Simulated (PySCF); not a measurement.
Excited-state calculation, with input and output: C4H5F3O2

System: C4H5F3O2.
Method: TDDFT B3LYP/aug-cc-pVDZ, vertical, gas phase, core orbitals frozen in the response (PySCF 2.14.0).

The geometry comes from this level: GFN2-xTB. It belongs to a series of runs on one base structure; here: B3LYP/aug-cc-pVDZ; 6 states.

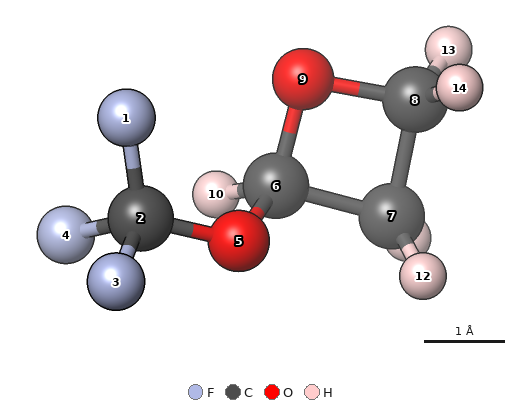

Figure 1. The structure (ball-and-stick view, seen at a tilt; atoms are numbered from 1 in the order of the input).

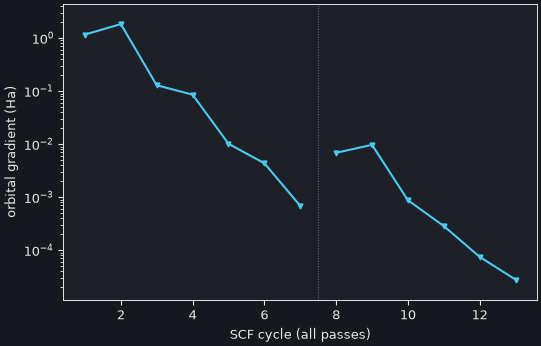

Figure 2. Convergence of the self-consistent field: orbital gradient against the SCF cycle. The dotted line marks the change from a coarse to the final integration grid. The first 7 cycles use a coarse grid, the final grid takes over at cycle 8, and the field converges after 13 cycles in all.

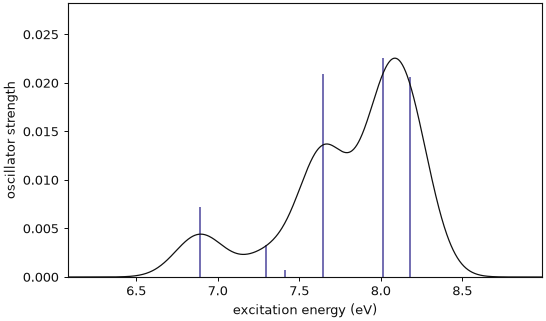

Figure 3. Computed excitations as sticks (degenerate states added up, dark ones marked on the axis), with a Gaussian envelope of 0.35 eV full width at half maximum, scaled to the tallest. Of the 6 states the lowest lies at 6.89 eV (f = 0.007); the strongest line is at 8.01 eV, or 155 nm (f = 0.023).

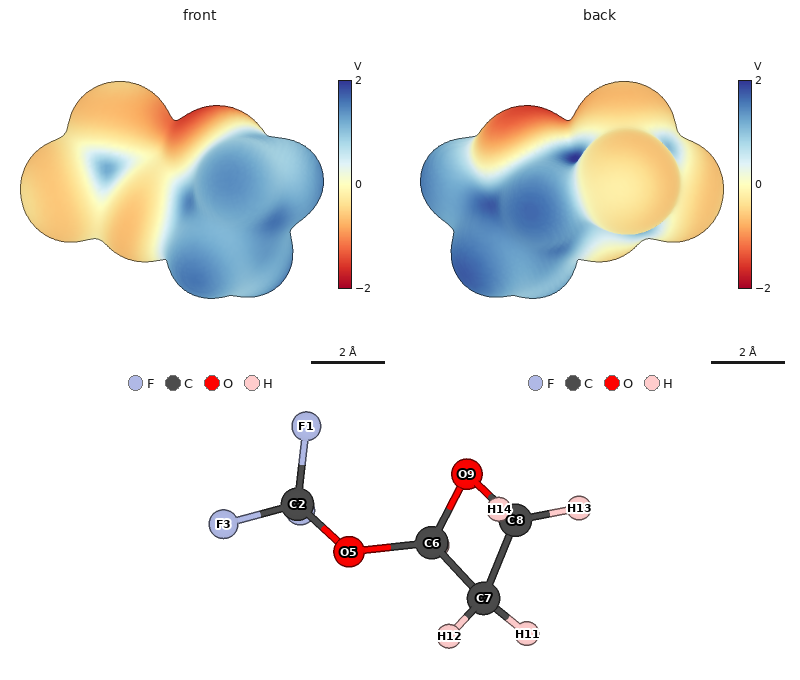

Figure 4. The electrostatic potential painted on the density surface at 0.004 e/bohr³, seen at a tilt and from behind; red is negative and blue positive. The bare structure is drawn below in the same view. Its dipole moment is 3.87 D.

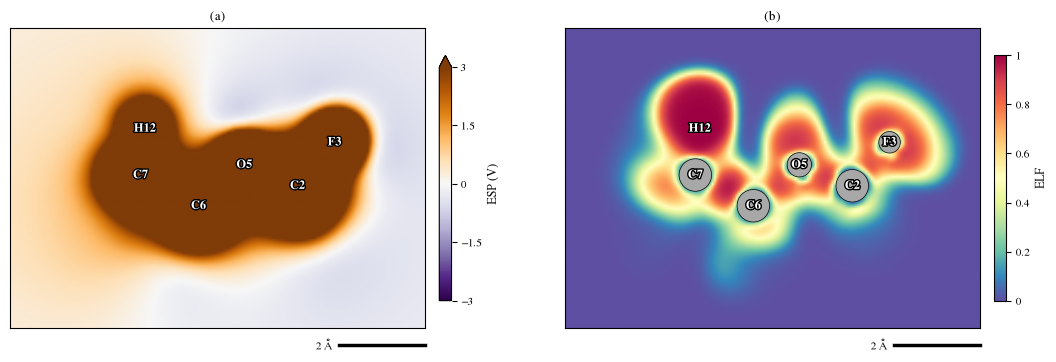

Figure 5. (a) molecular electrostatic potential; (b) electron localisation function on the plane of atoms F3, C2 and O5. Grey discs, where drawn, cover atomic cores. The section cuts through C, F, O and H sites. C–O (1.32 Å): the ELF peaks at about 0.90 between the atoms (a polar covalent bond). C–F (1.33 Å): the ELF peaks at about 0.85 between the atoms, which marks a shared but strongly polarised pair. C–C (1.53 Å): the ELF peaks at about 0.95 between the atoms, which marks localised, shared-pair bonding. C–H (1.08 Å): the ELF climbs to about 1 towards the hydrogen, as it does in any bond to H (a covalent bond by its length).

These pictures come from the run below.

## Input file
```
{"job": {"kind": "uv", "xc": "B3LYP", "basis": "aug-cc-pVDZ", "nstates": 6, "ntriplets": 2, "tda": false}, "charge": 0, "multiplicity": 1}
F     -1.728030     0.913981     2.081274
C     -2.080344     0.380117     0.908727
F     -3.153282    -0.372816     1.130413
F     -2.484447     1.415365     0.147017
O     -1.146758    -0.358847     0.332195
C      0.050063     0.317864    -0.073326
C      1.047202    -0.682894    -0.649822
C      1.873593    -0.341481     0.596704
O      0.892857     0.630468     0.997751
H     -0.227369     1.195154    -0.670287
H      1.485808    -0.391477    -1.598326
H      0.659406    -1.695024    -0.696333
H      2.841008     0.129576     0.418507
H      1.969615    -1.140457     1.333365
```

The first line tells a small driver script what to run in PySCF; the rest is the geometry in Å.

Launch command:
```bash
OMP_NUM_THREADS=1 python <driver script> task.json out
```

## Log
```
coarse grid: 12880 points
cycle   1  E = -605.2137588652  dE =  1.753e+00  |g| = 1.166e+00  |ddm| = 9.908e+00
cycle   2  E = -604.8872135149  dE =  3.265e-01  |g| = 1.834e+00  |ddm| = 3.986e+00
cycle   3  E = -605.4496962057  dE = -5.625e-01  |g| = 1.290e-01  |ddm| = 2.433e+00
cycle   4  E = -605.4514536251  dE = -1.757e-03  |g| = 8.569e-02  |ddm| = 2.905e-01
cycle   5  E = -605.4527596798  dE = -1.306e-03  |g| = 1.017e-02  |ddm| = 1.083e-01
cycle   6  E = -605.4527761067  dE = -1.643e-05  |g| = 4.358e-03  |ddm| = 2.907e-02
cycle   7  E = -605.4527799592  dE = -3.852e-06  |g| = 6.869e-04  |ddm| = 8.457e-03
final grid: 128920 points
cycle   8  E = -605.4596153555  dE = -4.602e-05  |g| = 6.869e-03  |ddm| = 2.029e-01
cycle   9  E = -605.4596067444  dE =  8.611e-06  |g| = 9.702e-03  |ddm| = 3.672e-02
cycle  10  E = -605.4596247314  dE = -1.799e-05  |g| = 8.784e-04  |ddm| = 1.707e-02
cycle  11  E = -605.4596248690  dE = -1.375e-07  |g| = 2.862e-04  |ddm| = 1.717e-03
cycle  12  E = -605.4596248834  dE = -1.443e-08  |g| = 7.512e-05  |ddm| = 4.366e-04
cycle  13  E = -605.4596248843  dE = -9.027e-10  |g| = 2.793e-05  |ddm| = 1.610e-04
converged SCF energy = -605.4596248843

Static polarisability (au): isotropic 58.166, principal 51.659 54.228 68.610

Singlet excitations
state   eV       nm        f      main configurations
  1   6.8909    179.9   0.00719   H->L 0.97
  2   7.2959    169.9   0.00331   H->L+1 0.62, H->L+2 0.23
  3   7.4136    167.2   0.00069   H->L+2 0.47, H->L+1 0.35, H->L+3 0.12
  4   7.6467    162.1   0.02093   H->L+3 0.74, H->L+2 0.23
  5   8.0138    154.7   0.02255   H-1->L 0.98
  6   8.1799    151.6   0.02056   H->L+4 0.86

Triplet excitations (Tamm-Dancoff, eV): 6.8318 7.0598
```

## Summary

- outcome: converged
- total energy: −605.459625 hartree
- HOMO: −8.15 eV
- LUMO: −0.43 eV
- dipole moment: 3.87 D
- mean polarisability: 58.17 a.u.
- lowest singlet excitation: 6.89 eV
- hardware: 1 CPU thread, shared host
- wall time: 58 s
- peak memory: 0.95 GiB

## Remarks

Settings chosen away from the usual ones: B3LYP/aug-cc-pVDZ; 6 states.

Hardware used: one thread of Arm Neoverse V1. The machine was shared with other jobs.
